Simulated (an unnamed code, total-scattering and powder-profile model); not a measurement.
# One structure, several PDFs: Ni2Bi

Space group P-3m1 (no. 164), a = 4.0108 Å, c = 3.5992 Å.

| site | atom | x | y | z |
| --- | --- | --- | --- | --- |
| 1a | Bi | 0 | 0 | 0 |
| 2d | Ni | 2/3 | 1/3 | 0.4154 |

The structure is made up (other elements in a known structure type) and was relaxed with DFT (PBE) in that symmetry; it need not be stable.

G(r) = 4πr[ρ(r) − ρ₀] is calculated in real space: each pair gives a Gaussian of variance (Ui + Uj)(1 − δ₂/r² + Qbroad²r²) and weight bi bj/⟨b⟩², damped by exp(−(Qdamp r)²/2) and cut at Qmax. Base settings: X-ray weights (bi = Z), Uiso Bi 0.0062, Ni 0.0087 Å², Qmax 20 Å⁻¹, Qdamp 0.02 Å⁻¹, Qbroad 0.02 Å⁻¹, δ₂ 2 Å², r up to 10.0 Å.

Maxima of clear prominence from the shortest distance on (24 at most), r in Å (G in Å⁻²): 2.75 (3.8), 3.13 (2.6), 3.60 (0.2), 4.01 (4.2), 4.95 (0.6), 5.40 (7.1), 6.33 (3.2), 6.92 (1.4), 7.91 (5.0), 8.30 (4.5).

Change: Uiso to Bi 0.0124, Ni 0.0174.

Maxima: 2.77 (2.4), 4.00 (2.4), 5.40 (4.8), 6.33 (2.1), 6.93 (0.0), 8.24 (3.9). Against the base, the maximum nearest 2.75 Å goes from 3.8 to 2.4 Å⁻² (shells may merge or split there), the r.m.s. of G beyond 7.0 Å goes from 3.07 to 2.73, the largest change of G is -2.2 Å⁻², at 5.4 Å and the ripple well below the shortest distance goes from 0.04 to 0.00. Widths go as √(Ui + Uj), so peaks sink and close shells merge.

Change: Uiso to Bi 0.0248, Ni 0.0348.

Maxima: 2.83 (1.7), 3.96 (1.1), 5.37 (3.1), 6.35 (0.9), 8.15 (3.6). Against the base, the maximum nearest 2.75 Å goes from 3.8 to 1.7 Å⁻² (shells may merge or split there), the r.m.s. of G beyond 7.0 Å goes from 3.07 to 2.33, the largest change of G is -4.0 Å⁻², at 5.4 Å and the ripple well below the shortest distance goes from 0.04 to 0.00. Widths go as √(Ui + Uj), so peaks sink and close shells merge.

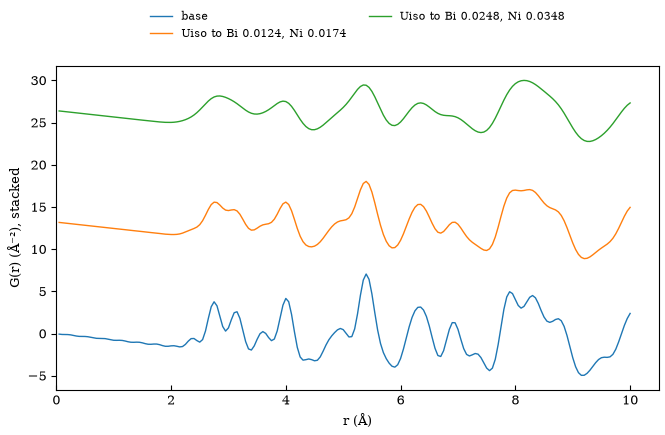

Measured cost of a run of the study that this comes from (unnamed code, cell relaxation, PBE, spin-polarised, Ni2Bi, 3 atoms, k-mesh 7×7×9, cutoff 420 eV): 49 s on 4 threads of Arm Neoverse V2, shared host.

[A formula made up here can match a known compound.]
